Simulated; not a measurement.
# armchair GaN nanoribbon (N = 3, H edges): bands under strain, part 3 of 3

What gap, if any, does the armchair GaN nanoribbon (N = 3, H edges) have, and how does it change under strain?

DFT PBE, plane waves, PAW; relaxation of a wire's period (the session's first sound run).

So far, band gap (eV): step 3 (bands of the perfect wire) 3.64; step 4 (relaxing the atoms, period over the relaxed period 0.96, k-mesh …) 3.67; step 5 (relaxing the atoms, period over the relaxed period 0.98, k-mesh …) 3.66; step 6 (relaxing the atoms, period over the relaxed period 1.02, k-mesh …) 3.59.

**7. Strain along the wire, period over the relaxed period 1.04, k-mesh 1×1×11**

Level of this step: DFT PBE, plane waves, PAW; relaxation at a fixed period.

The period is set to 1.04 times the relaxed one and the atoms relax within it: strain changes bond lengths and angles, which shifts the bands against each other. Against the first PBE run of this kind, the mesh along the wire has 11 points against 15.

The cell differs from the one that the last finished run ended in (c 5.707 → 5.819 Å).

Contents of input.yaml:

```yaml
crystal:
  lattice:
    - [12.854, 0.0, 0.0]
    - [0.0, 7.0, 0.0]
    - [0.0, 0.0, 5.8186033761]
  atoms:
    - { symbol: Ga, position: [0.373814933, 0.5, 0.001167779] }
    - { symbol: Ga, position: [0.626210875, 0.5, 0.001167779] }
    - { symbol: "N", position: [0.380439391, 0.5, 0.328565232] }
    - { symbol: "N", position: [0.619586417, 0.5, 0.328565232] }
    - { symbol: H, position: [0.31149599, 0.5, 0.418013336] }
    - { symbol: H, position: [0.688529817, 0.5, 0.418013336] }
    - { symbol: Ga, position: [0.500012904, 0.5, 0.509827409] }
    - { symbol: "N", position: [0.500012904, 0.5, 0.840742552] }
    - { symbol: H, position: [0.268377721, 0.5, 0.864356058] }
    - { symbol: H, position: [0.731648087, 0.5, 0.864356058] }
kpoints:
  mp_grid: { grid: [1, 1, 11] }
  band_path: { path: ["Γ", Z], npoints: 90 }
scf:
  occupations: { method: fermi_dirac, width: 0.05 }
hamiltonian:
  xc: pbe
relax:
  max_steps: 40
  f_tol: 0.02
output:
  stress: true
```

Run with:

```console
dft run input.yaml --threads 4 --pin off --max-ram 16384MiB --backend cpu --events-out ev --progress --plain --runs-dir out
```

Numbers of over 12 decimals in the logs are rounded to 6 here.

The program printed:

```text
[...]
Crystal: 10 atoms, lattice volume = 523.546 Å³
Basis set: ecut = 420 eV, 10255 PW (Γ), exchange–correlation on 180×96×80 points (8 copies of the dense FFT grid, shifted against one another)
Bands: 39, of which v1, the nominal top of the filled ones, is band 29 counted from 1 (28 counted from 0)
Symmetry: 4 space group operations
[...]
- { symbol: N, position: [0.384082, 0.5, 0.323030] }
    - { symbol: N, position: [0.615944, 0.5, 0.323030] }
    - { symbol: H, position: [0.313135, 0.5, 0.401197] }
    - { symbol: H, position: [0.686891, 0.5, 0.401197] }
    - { symbol: Ga, position: [0.5000129039, 0.5, 0.512399] }
    - { symbol: N, position: [0.5000129039, 0.5, 0.834855] }
    - { symbol: H, position: [0.269074, 0.5, 0.884013] }
    - { symbol: H, position: [0.730952, 0.5, 0.884013] }
[key lines of the parts left out:]
SCF converged after 5 iterations
Free energy (F): -12564.888526 eV
Fermi energy:    -1.708619 eV
P = ⅓ Tr σ = -0.3894 GPa (-3.894 kbar)
```

Wall time 51 s (4 threads of Arm Neoverse N1, shared host); peak memory 1.4 GiB; 3.3 min of CPU time.

Step by step:

```tsv
step	energy less that of the first step (eV)	largest force component (eV/Å)
1	0.0000	0.7613
2	-0.0909	0.3920
3	-0.1170	0.0406
4	-0.1173	0.0107
```

The run keeps the 4 symmetry operations that it works with, so distortions that break them were not tested.

The atoms that moved most (Å):

```tsv
atom	dx	dy	dz	length
H10	-0.009	0.000	0.114	0.115
H9	0.009	0.000	0.114	0.115
H5	0.021	0.000	-0.098	0.100
H6	-0.021	0.000	-0.098	0.100
N4	-0.047	0.000	-0.032	0.057
N3	0.047	0.000	-0.032	0.057
Ga2	-0.043	0.000	0.025	0.050
Ga1	0.043	0.000	0.025	0.050
```

Final coordinates:

```xyz
10
Lattice="12.8540 0.0000 0.0000 0.0000 7.0000 0.0000 0.0000 0.0000 5.8186" Properties=species:S:1:pos:R:3
Ga    4.8482    3.5000    0.0321
Ga    8.0061    3.5000    0.0321
N     4.9370    3.5000    1.8796
N     7.9173    3.5000    1.8796
H     4.0250    3.5000    2.3344
H     8.8293    3.5000    2.3344
Ga    6.4272    3.5000    2.9814
N     6.4272    3.5000    4.8577
H     3.4587    3.5000    5.1437
H     9.3957    3.5000    5.1437
```

Electronic bands along the path, in eV, zero at the Fermi level:

```tsv
point	band 26	band 27	band 28	band 29	band 30	band 31	band 32	band 33
Γ	-3.03	-2.72	-2.00	-1.76	1.77	2.79	2.88	2.98
Z	-3.13	-2.79	-2.67	-1.95	2.55	2.64	2.88	2.94
```

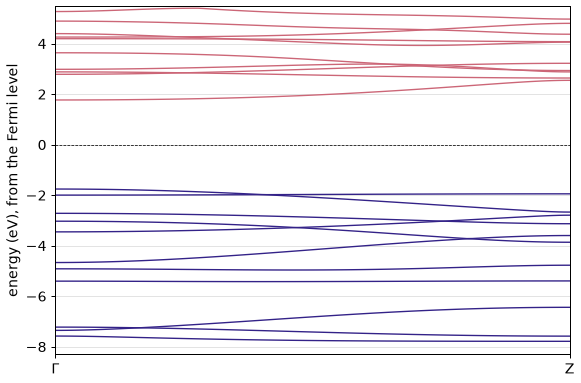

Electronic bands along the path; lines of filled and empty bands in two colours.

The gap is 3.53 eV, against 3.64 eV under PBE at the relaxed period.

**8. Strain along the wire, period over the relaxed period 1.06, k-mesh 1×1×11**

The period is set to 1.06 times the relaxed one and the atoms relax within it: strain changes bond lengths and angles, which shifts the bands against each other. Against the first PBE run of this kind, the mesh along the wire has 11 points against 15.

The cell differs from the one that the last finished run ended in (c 5.819 → 5.930 Å).

input.yaml: that of step 7 with these lines changed.

```diff
@@ -4,3 +4,3 @@
     - [0.0, 7.0, 0.0]
-    - [0.0, 0.0, 5.8186033761]
+    - [0.0, 0.0, 5.9304995948]
   atoms:
```

The program printed:

```text
[...]
Crystal: 10 atoms, lattice volume = 533.614 Å³
Basis set: ecut = 420 eV, 10479 PW (Γ), exchange–correlation on 180×96×80 points (8 copies of the dense FFT grid, shifted against one another)
Bands: 39, of which v1, the nominal top of the filled ones, is band 29 counted from 1 (28 counted from 0)
Symmetry: 4 space group operations
[...]
- { symbol: N, position: [0.385790, 0.5, 0.320509] }
    - { symbol: N, position: [0.614235, 0.5, 0.320509] }
    - { symbol: H, position: [0.313929, 0.5, 0.393318] }
    - { symbol: H, position: [0.686097, 0.5, 0.393318] }
    - { symbol: Ga, position: [0.5000129039, 0.5, 0.513212] }
    - { symbol: N, position: [0.5000129039, 0.5, 0.832341] }
    - { symbol: H, position: [0.269427, 0.5, 0.893342] }
    - { symbol: H, position: [0.730599, 0.5, 0.893342] }
[key lines of the parts left out:]
SCF converged after 5 iterations
Free energy (F): -12564.785028 eV
Fermi energy:    -1.813503 eV
P = ⅓ Tr σ = -0.6123 GPa (-6.123 kbar)
```

The job ended after 53 s (4 threads; peak memory 1.4 GiB).

The electronic bands at the labelled points (eV, zero at the Fermi level):

```tsv
point	band 26	band 27	band 28	band 29	band 30	band 31	band 32	band 33
Γ	-3.04	-2.61	-1.90	-1.72	1.72	2.77	2.94	3.06
Z	-3.01	-2.73	-2.59	-1.85	2.53	2.73	2.90	2.95
```

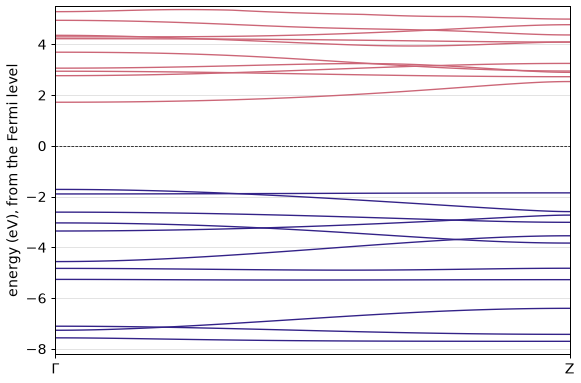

Electronic bands along the path; lines of filled and empty bands in two colours.

The gap is 3.44 eV, against 3.64 eV under PBE at the relaxed period.

**9. Comparing the runs**

Times are for 4 threads of Arm Neoverse N1, shared host. The runs compared:

```tsv
no.	period over the relaxed period	k-mesh	pressure (GPa)	band gap (eV)	time	memory (GiB)
1	0.96	1×1×12	0.5043	3.670	57 s	1.3
2	0.98	1×1×11	0.2725	3.662	52 s	1.3
3	1.02	1×1×11	-0.1709	3.591	49 s	1.4
4	1.04	1×1×11	-0.3894	3.526	51 s	1.4
5	1.06	1×1×11	-0.6123	3.436	53 s	1.4
```

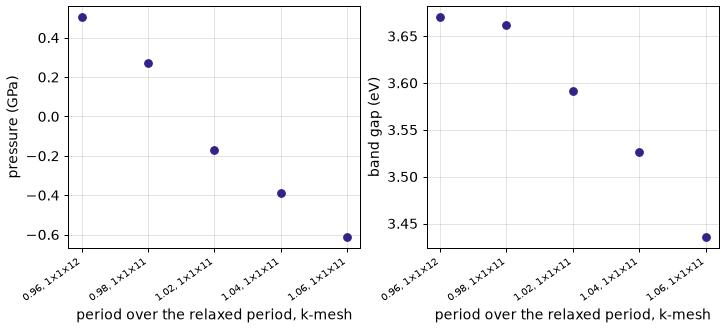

The series as plots.

**10. Outcome**

```json
{
  "cell length, PBE": "5.595 Å",
  "gap, PBE": "3.64 eV",
  "gap, period scaled by 0.96": "3.67 eV",
  "gap, period scaled by 0.98": "3.66 eV",
  "gap, period scaled by 1.02": "3.59 eV",
  "gap, period scaled by 1.04": "3.53 eV",
  "gap, period scaled by 1.06": "3.44 eV"
}
```

In words: Under PBE the cell's length is 5.59 Å, and a gap of 3.64 eV makes it a semiconductor. Strain matters: under PBE the gap goes from 3.64 eV to 3.67 eV at 0.96 times the period, 3.66 eV at 0.98 times the period, 3.59 eV at 1.02 times the period, 3.53 eV at 1.04 times the period and 3.44 eV at 1.06 times the period.

[Logs are printed without paths, hosts, clocks, repeated set-up lines and the standing remarks that a program may print on its own settings, such as how far it seeks lower states.]

[Hosts, paths, dates, database ids (printed as entryN), source tags and the programs' standing remarks are cut or masked in the printed files.]
